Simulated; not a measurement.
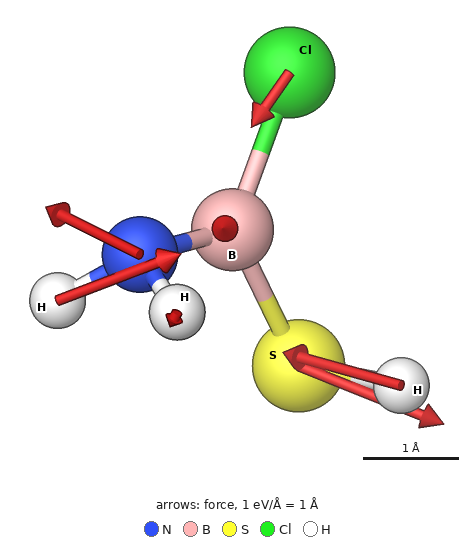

Starting geometry of BNH3SCl (coarse preliminary run) with the computed forces as red arrows. The picture is a ball-and-stick view, seen at a tilt.

The start comes from a force field.

Level of theory: RKS PBE-D4/def2-SVP.

Input
```yaml
crystal:
  periodic: [false, false, false]
  atoms:
    - {symbol: N, position_ang: [-0.549900, 1.040800, -0.245700]}
    - {symbol: B, position_ang: [-0.374300, -0.414400, -0.122500]}
    - {symbol: S, position_ang: [0.831100, -1.071400, 1.123500]}
    - {symbol: Cl, position_ang: [-1.225500, -1.572100, -1.202200]}
    - {symbol: H, position_ang: [0.330000, 1.511500, -0.488300]}
    - {symbol: H, position_ang: [-0.894800, 1.453100, 0.679100]}
    - {symbol: H, position_ang: [1.944500, -1.015500, 0.210400]}
basis:
  gaussian: {orbitals: def2-SVP}
hamiltonian: {xc: pbe, dispersion: d4}
relax: {f_tol: 0.03, max_steps: 200}
```

Launched with:
```bash
dft run in.yaml --threads 2 --pin off --events-out ev --progress --plain --max-ram 20480MiB --backend cpu
```

Is this structure relaxed? If not, where do the atoms go?

Answer. It isn't relaxed: the largest force vector, on S3, is 1.68 eV/Å. The final displacements follow the starting forces only in part (cosine between the two patterns 0.38). Over 14 geometry steps the energy falls by 36.1 kcal/mol. The largest force component goes from 1.5 to 0.017 eV/Å. H5 moves most after the best rigid fit: 1.36 Å. By element the largest moves are H 1.36 Å, S 0.75 Å, Cl 0.31 Å, N 0.30 Å, B 0.21 Å. Near-neighbour distances that change, for instance: S3–H7 1.441 → 1.363 Å, N1–B2 1.471 → 1.404 Å, N1–H6 1.070 → 1.019 Å, B2–S3 1.854 → 1.826 Å. Bond angles that change, for instance: B2–N1–H6 110.3° → 124.1°, B2–N1–H5 111.8° → 121.6°, H5–N1–H6 107.7° → 114.4°. Among other motions, groups turn about B2–S3 by about 90°. The run took of the order of 26 core-seconds on a shared host.
